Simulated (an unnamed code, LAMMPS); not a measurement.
# An extra electron or hole in amorphous ZrO2 (84 atoms), part 2 of 5

Aim: add and remove one electron in amorphous ZrO2 (84 atoms), with atoms held and relaxed, and read trapping energy and localisation.

unnamed code; Kohn-Sham DFT, PBE, PAW (set soft_2), plane waves.

The cell: 28 Zr and 56 O. The quench rate of 50 K/ps is orders of magnitude faster than experiment. The starting topology of bonds comes from the classical model. The Brillouin zone is sampled at Γ only, in a cell whose shortest periodic width is 10 Å.

So far. Step 2 (Single point at the start): The r.m.s. force at the start is 0.36 eV/Å. Step 3 (Relaxation): The relaxation converged after 8 steps, 1.82 eV below its start, with a largest force component of 0.038 eV/Å.

## (4) Single point at the relaxed geometry

One more single point at the end of the walk gives the fuller output and checks the residual forces.

input.yaml reads:

```yaml
crystal:
  lattice:
    - [10.3283, 0.0, 0.0]
    - [0.0, 10.3283, 0.0]
    - [0.0, 0.0, 10.3283]
  atoms:
    - { symbol: Zr, position: [0.82325, 0.6182, 0.72736] }
    - { symbol: Zr, position: [0.80195, 0.29292, 0.74248] }
    - { symbol: Zr, position: [0.39843, 0.14975, 0.76799] }
    - { symbol: Zr, position: [0.23293, 0.70465, 0.91041] }
    - { symbol: Zr, position: [0.01044, 0.47862, 0.14419] }
    - { symbol: Zr, position: [0.48567, 0.16248, 0.1405] }
    [... 72 atom lines left out ...]
    - { symbol: O, position: [0.85816, 0.57175, 0.245] }
    - { symbol: O, position: [0.7312, 0.30301, 0.26689] }
    - { symbol: O, position: [0.39277, 0.11175, 0.5606] }
    - { symbol: O, position: [0.74512, 0.29971, 0.54234] }
    - { symbol: O, position: [0.02467, 0.13151, 0.03552] }
    - { symbol: O, position: [0.50354, 0.35239, 0.11023] }
kpoints:
  mp_grid: { grid: [1, 1, 1] }
hamiltonian:
  xc: pbe
scf:
  occupations: { method: fixed }
output:
  forces: true
  stress: true
  populations: true
  dos:
    method: { smearing: { sigma: 0.15 } }
    de: 0.1
    projected: { site_lists: { O: [O], Zr: [Zr] } }
  eigenvalues: true
  write_density: true
  write_potential: true
  volumetric_format: npy
  elf: true
```

On the command line:

```console
> dft run input.yaml --threads 4 --pin off --max-ram 8192MiB --backend cpu --events-out ev --progress --plain --runs-dir out
```

Numbers of over 12 decimals in the logs are rounded to 6 here.

The program printed:

```text
[...]
Crystal: 84 atoms, lattice volume = 1101.759 Å³
Basis set: ecut = 420 eV, 21559 PW (Γ), exchange–correlation on 144×144×144 points (8 copies of the dense FFT grid, shifted against one another)
Bands: 420, of which v1, the nominal top of the filled ones, is band 336 counted from 1 (335 counted from 0)
Symmetry: 1 space group operations
[...]
k-points: 1
[...]
SCF iter   1: F=—  HF=-149059.185752 eV  |F-HF|=—  |Δ(HF+E_count)|=         —  Δρ=4.01e-3  dr2=1.27e-1  ethr=1.77e-3  ⟨swp⟩=4.0  Hψ=1358  notcnv=0  defer=82
[...]
SCF iter   9: F=-149059.183039 eV  HF=-149059.183039 eV  |F-HF|=1.09e-7  |Δ(HF+E_count)|=   4.38e-7  Δρ=2.38e-6  dr2=9.63e-8  ethr=1.49e-11  ⟨swp⟩=15.0  Hψ=3273  notcnv=0
SCF 1 converged in 9 iterations: F = -149059.183039 eV  dr2 = 9.63e-8
[...]
SCF converged after 9 iterations
Free energy (F): -149059.183039 eV
[...]
Internal energy: -149059.183039 eV  (E = F + TS)
E sigma→0 (E₀):  -149059.183039 eV
Fermi energy:    8.783647 eV
[...]
--- Forces (eV/Å), atoms counted from 1 ---
  atom   1  Zr     0.00871289     0.01445334     0.01211641
  atom   2  Zr    -0.02090013     0.00332250    -0.00478518
  atom   3  Zr    -0.00327065    -0.00756445     0.00388893
  atom   4  Zr     0.00395887    -0.00489171     0.02126473
  atom   5  Zr    -0.00707732     0.00340750     0.00771979
  atom   6  Zr     0.00078775    -0.00111143    -0.00149593
  atom   7  Zr    -0.01188170    -0.00683661    -0.00937711
  atom   8  Zr    -0.01084650     0.00172509    -0.00843972
  atom   9  Zr     0.00329306     0.00507768    -0.00704814
  atom  10  Zr     0.01158017     0.01075721    -0.00715524
  atom  11  Zr    -0.00741861    -0.02593962     0.00480352
  atom  12  Zr     0.00447655     0.00439764     0.00470775
  atom  13  Zr     0.00993000    -0.00047445    -0.00651997
  atom  14  Zr    -0.00063750     0.00448516     0.00416052
[...]
atom  83  O      0.00228899    -0.00167621    -0.00213864
  atom  84  O     -0.01057276    -0.00445872     0.00694515
  max |Σ_I F_I| component: 3.16e-5 eV/Å
--- Stress (GPa, compression-positive) ---
       -5.041896      -1.142513       0.281732
       -1.142513      -2.423101      -0.330183
        0.281732      -0.330183      -1.636048
  P = ⅓ Tr σ = -3.0337 GPa (-30.337 kbar)
--- Band table (eV) ---
[...]
--- Löwdin populations: 84 sites ---
  site symbol       q [e]
     0     Zr     10.5167
     1     Zr     10.5339
     2     Zr     10.5629
[...]
83      O      6.6804
  spilling = 0.004352 (of n_electrons = 672.000000)
```

It took 14 s on 4 threads of Intel Xeon 6975P-C (Granite Rapids), shared host; peak memory 1.6 GiB; 48 s of CPU time.

Numbers from this run:

```
free energy                                      : -149059.1830 eV
free energy per atom                             : -1774.5141 eV/atom
SCF cycles                                       : 9
pressure                                         : -3.034 GPa
r.m.s. force component                           : 0.00816 eV/Å
longest force                                    : 0.04353 eV/Å
Fermi energy                                     : 8.784 eV
gap (highest filled to lowest empty level) : 3.651 eV
spilling of the projection                       : 0.004352
```

Löwdin charges by element and coordination (they lack the spilled electrons, 0.035 e an atom on average):

```csv
element,coordination,atoms,mean charge (e),spread,least,most
O,all,56,-0.677,0.0288,-0.743,-0.616
O,2,3,-0.668,0.024,-0.696,-0.637
O,3,47,-0.674,0.0268,-0.725,-0.616
O,4,6,-0.708,0.0277,-0.743,-0.666
Zr,all,28,1.46,0.0285,1.40,1.52
Zr,5,2,1.47,0.0125,1.46,1.48
Zr,6,21,1.46,0.0286,1.42,1.52
Zr,7,5,1.45,0.0311,1.40,1.49
```

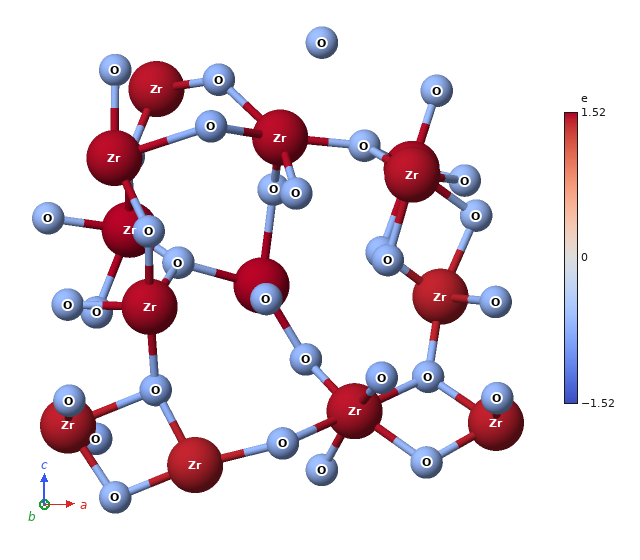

Atoms coloured by Löwdin charge. Drawn is a slice 5 Å thick, seen along the normal of the ac plane. Bonds to atoms that aren't drawn are left out.

States in the cell by windows of 1 eV, zero at the Fermi level; the larger projections on atomic orbitals stand beside the total:

```csv
from (eV),to (eV),total,O p,Zr d,O s
-18,-17,2.0,0.0,0.0,1.4
-17,-16,51.5,0.1,5.5,40.5
-16,-15,56.4,0.1,4.5,47.4
-15,-14,2.0,0.0,0.1,1.7
-14,-5,0.0,0.0,0.0,0.0
-5,-4,30.6,20.7,8.2,0.2
-4,-3,78.4,56.0,19.0,0.5
-3,-2,74.0,58.4,12.0,0.7
-2,-1,82.3,71.5,7.7,0.6
-1,0,69.1,63.8,3.6,0.3
0,1,1.7,1.6,0.1,0.0
1,3,0.0,0.0,0.0,0.0
3,4,17.0,1.7,14.4,0.2
4,5,67.7,7.6,56.2,1.1
```

With fixed occupations the program's Fermi level is the highest filled level; weight inside the gap is the broadening of levels at its edges.

Between -26 and -18 eV lie 112 more states.

The stored curve holds about 560 of the 672 electrons; the rest, give or take the few that broadening carries across the Fermi level, lie in deeper levels below its range.

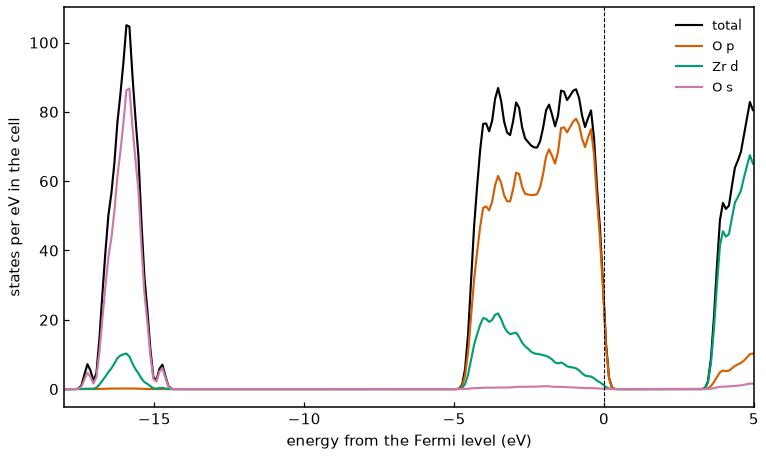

Total and projected density of states, with the broadening of the input.

The levels nearest the highest filled one (over half full), pooled over k-points and spins:

```csv
level less the highest filled one (eV),occupation
-0.222,2
-0.167,2
-0.126,2
-0.109,2
-0.0913,2
0,2
3.65,0
3.75,0
3.79,0
3.85,0
3.90,0
3.92,0
```

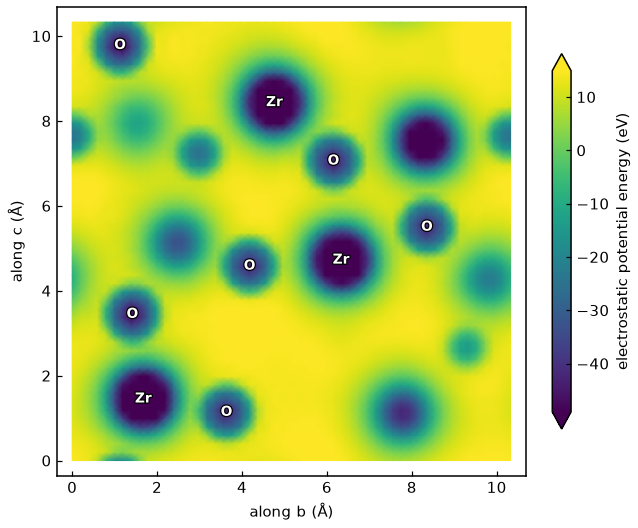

Electrostatic potential energy in the bc plane at fractional x = 0.486, with atoms of Zr and O within 0.2 Å of it. With pseudopotentials it is smooth inside the atoms' cores, unlike the true potential.

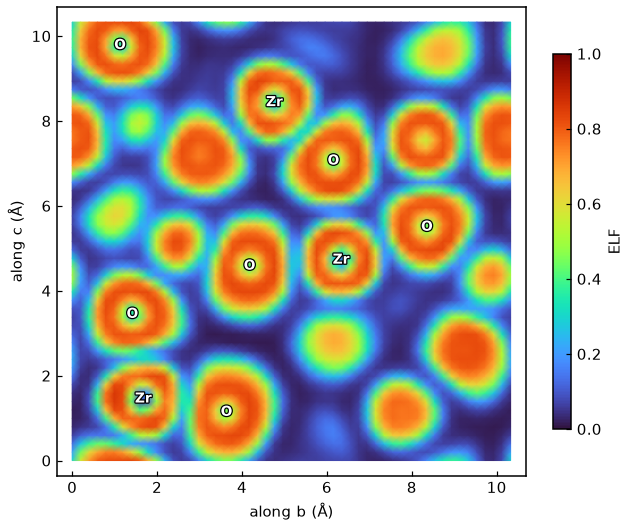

ELF in the bc plane at fractional x = 0.486, with atoms of Zr and O within 0.2 Å of it. It is the smooth field of the valence electrons, not physical close to the nuclei.

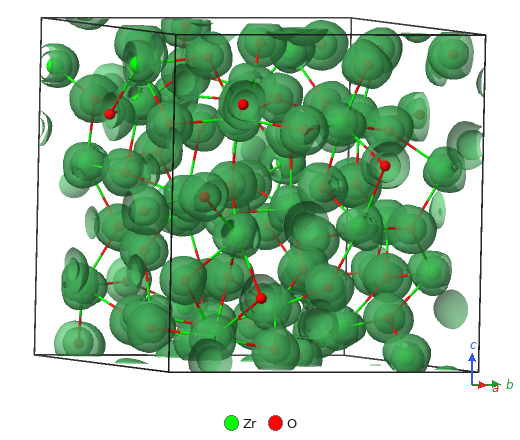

Surface of ELF = 0.79. Bonds to atoms that aren't drawn are left out.

The highest filled and lowest empty levels differ by 3.65 eV (at Γ alone); a semilocal functional tends to put such gaps too low. In a disordered cell it changes from sample to sample, and tail or defect levels can set it. Mean Löwdin charges: O -0.68, Zr +1.46 e (they miss 0.44 % of the electrons, so they add up to more than the cell's charge). The largest share in the top eV of filled states is O p (93 % of the projected weight), and in the lowest eV of empty states Zr d (86 % of the projected weight).

## (5) An extra electron, atoms held

The electron count changes by one with the atoms held: a vertical process, on a uniform background, with spin and a narrow Fermi–Dirac smearing. Its energy against the neutral cell hangs on the program's zero of potential.

input.yaml reads:

```yaml
crystal:
  lattice:
    - [10.3283, 0.0, 0.0]
    - [0.0, 10.3283, 0.0]
    - [0.0, 0.0, 10.3283]
  atoms:
    [... the 84 atom lines of step 4 ...]
total_charge: -1
kpoints:
  mp_grid: { grid: [1, 1, 1] }
hamiltonian:
  xc: pbe
scf:
  occupations: { method: fermi_dirac, width: 0.01 }
  lower_state_search: "off"
output:
  forces: true
  stress: true
  populations: true
  dos:
    method: { smearing: { sigma: 0.08 } }
    de: 0.1
    projected: { site_lists: { O: [O], Zr: [Zr] } }
  eigenvalues: true
  write_density: true
  write_potential: true
  volumetric_format: npy
magnetization:
  spin_polarized: true
  initial_magnetization: 1
```

The program printed:

```text
[...]
Crystal: 84 atoms, lattice volume = 1101.759 Å³
Basis set: ecut = 420 eV, 21559 PW (Γ), exchange–correlation on 144×144×144 points (8 copies of the dense FFT grid, shifted against one another)
Bands: 421, of which v1, the nominal top of the filled ones, is band 337 counted from 1 (336 counted from 0)
Symmetry: 1 space group operations
[...]
k-points: 1
[...]
Starting moments: Σ|m| = 1 μB on 84 of 84 sites
[...]
SCF iter   1: F=—  HF=-149051.874284 eV  |F-HF|=—  |Δ(HF+E_count)|=         —  Δρ=2.65e-2 (↑2.59e-2 ↓2.65e-2)  dr2=3.45e1  dr2_m=2.49e-2  M=1.000 μB ∫|m|=1.027 μB  β_m=1.00  ethr=3.10e-3  ⟨swp⟩=4.0  Hψ=3002  notcnv=0  defer=42
[...]
spin=Collinear: Resta preconditioning applied to the charge; magnetization (m = ρ↑ − ρ↓) channel mixes plain (no charge-response kernel on spin).
SCF iter   2: F=—  HF=-149048.707419 eV  |F-HF|=—  |Δ(HF+E_count)|=         —  Δρ=1.92e-2 (↑1.91e-2 ↓1.92e-2)  dr2=1.74e1  dr2_m=2.21e-3  M=0.967 μB ∫|m|=1.033 μB  β_m=0.30  ethr=3.10e-3  ⟨swp⟩=2.0  Hψ=995  notcnv=0  defer=142
[...]
SCF iter   7: F=—  HF=-149046.711602 eV  |F-HF|=—  |Δ(HF+E_count)|=   5.69e-2  Δρ=7.25e-4 (↑7.07e-4 ↓7.25e-4)  dr2=1.58e-2  dr2_m=1.55e-3  M=0.995 μB ∫|m|=1.084 μB  β_m=0.30  ethr=1.34e-5  ⟨swp⟩=4.0  Hψ=1114  notcnv=0  defer=135
[...]
spin-set hold released at iteration 7 (site moments contracting): the magnetisation degrees of freedom join the quasi-Newton model from the next iteration; the mixer history was flushed
SCF iter   8: F=—  HF=-149046.719020 eV  |F-HF|=—  |Δ(HF+E_count)|=   7.42e-3  Δρ=6.67e-4 (↑6.67e-4 ↓5.60e-4)  dr2=1.28e-2  dr2_m=1.53e-3  M=0.997 μB ∫|m|=1.093 μB  β_m=0.65  ethr=2.34e-6  ⟨swp⟩=2.0  Hψ=731  notcnv=0  defer=135
SCF iter   9: F=—  HF=-149046.728954 eV  |F-HF|=—  |Δ(HF+E_count)|=   9.93e-3  Δρ=3.90e-4 (↑3.90e-4 ↓2.99e-4)  dr2=5.86e-3  dr2_m=4.75e-4  M=0.998 μB ∫|m|=1.105 μB  β_m=0.82  ethr=1.90e-6  ⟨swp⟩=3.0  Hψ=1298  notcnv=0  defer=135
[...]
SCF iter  16: F=—  HF=-149046.738246 eV  |F-HF|=—  |Δ(HF+E_count)|=   1.20e-7  Δρ=3.15e-6 (↑3.15e-6 ↓2.90e-6)  dr2=4.32e-7  dr2_m=2.97e-9  M=0.997 μB ∫|m|=1.119 μB  β_m=0.72  ethr=1.02e-10  ⟨swp⟩=2.0  Hψ=1150  notcnv=0  defer=135
SCF iter  17: F=-149046.738246 eV  HF=-149046.738246 eV  |F-HF|=1.36e-8  |Δ(HF+E_count)|=   6.96e-9  Δρ=6.56e-7 (↑6.56e-7 ↓5.85e-7)  dr2=2.52e-8  dr2_m=3.59e-10  M=0.997 μB ∫|m|=1.119 μB  ethr=1.49e-11  ⟨swp⟩=15.0  Hψ=5945  notcnv=0
SCF 1 converged in 17 iterations: F = -149046.738246 eV  dr2 = 2.52e-8
[...]
SCF converged after 17 iterations
Magnetization: 0.9968 μB (336.9984 up, 336.0016 down)
Absolute magnetization: 1.1277 μB (∫|ρ↑−ρ↓|, with the PAW one-centre terms)
[...]
Per-site moments (μB) at R_I (Å): [(0.027702, 0.835564), (0.00657521, 0.866095), (0.00422362, 0.840060), (0.00641135, 0.825453), (0.0098425, 0.848535), [...]
Free energy (F): -149046.738246 eV
[...]
Internal energy: -149046.735703 eV  (E = F + TS)
E sigma→0 (E₀):  -149046.736975 eV
Entropy (-TS):   -0.002543 eV (-0.030 meV/atom)
Fermi energy:    12.486536 eV
[...]
Σ components = -149046.738246   (vs F -149046.738246, Δ=0.00e0)
--- Forces (eV/Å), atoms counted from 1 ---
  atom   1  Zr    -0.26173257     0.20375958     0.08174780
  atom   2  Zr    -0.03131215     0.11681832     0.04962548
  atom   3  Zr     0.13282571    -0.10607556    -0.03207867
  atom   4  Zr     0.14885294    -0.10241224    -0.15447297
[...]
atom  84  O      0.14505796     0.21807278     0.08415003
  max |Σ_I F_I| component: 5.11e-5 eV/Å
--- Stress (GPa, compression-positive) ---
       -5.238713      -1.037651       0.286501
       -1.037651      -2.697296      -0.187522
        0.286501      -0.187522      -1.709004
  P = ⅓ Tr σ = -3.2150 GPa (-32.150 kbar)
--- Band table (eV) ---
[...]
--- Löwdin populations: 84 sites ---
  site symbol       q [e]    m [muB]
     0     Zr     10.5598     0.0817
     1     Zr     10.5526     0.0149
     2     Zr     10.5797     0.0110
[...]
83      O      6.6863     0.0044
  spilling = 0.004370 (of n_electrons = 673.000000)
```

The job ended after 29 s (4 threads; peak memory 2.6 GiB).

An extra electron, atoms held: the energy stands 12.4 eV above that of the reference, with a moment of 1.00 μB.

The levels nearest the highest filled one (over half full), pooled over k-points and spins:

```csv
level less the highest filled one (eV),occupation
-3.75,1
-3.66,1
-3.66,1
0,0.973
0.0724,0.025
0.100,0.002
0.139,0
0.161,0
```

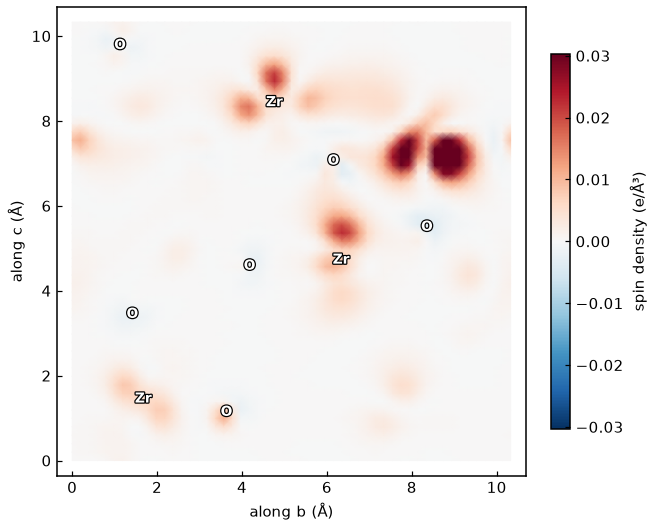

Spin density in the bc plane at fractional x = 0.486, with atoms of Zr and O within 0.2 Å of it.

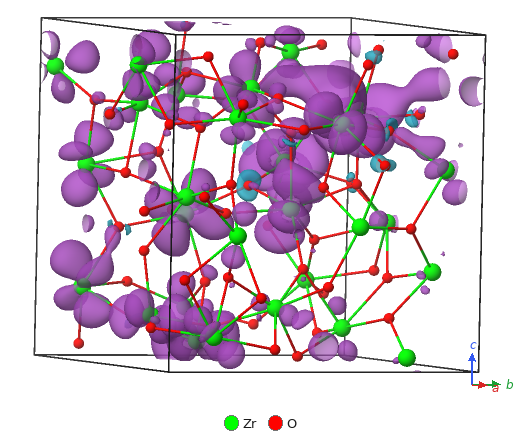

Surfaces of spin density = ±0.0045 e/Å³, which hold about 50 % of the integral of its size. The two colours are the two signs. Bonds to atoms that aren't drawn are left out.

(Part 2 of 5 ends here.)

[Logs are printed without paths, hosts, clocks, repeated set-up lines and the standing remarks that a program may print on its own settings, such as how far it seeks lower states.]

[Hosts, paths, dates, database ids (printed as entryN), source tags and the programs' standing remarks are cut or masked in the printed files.]
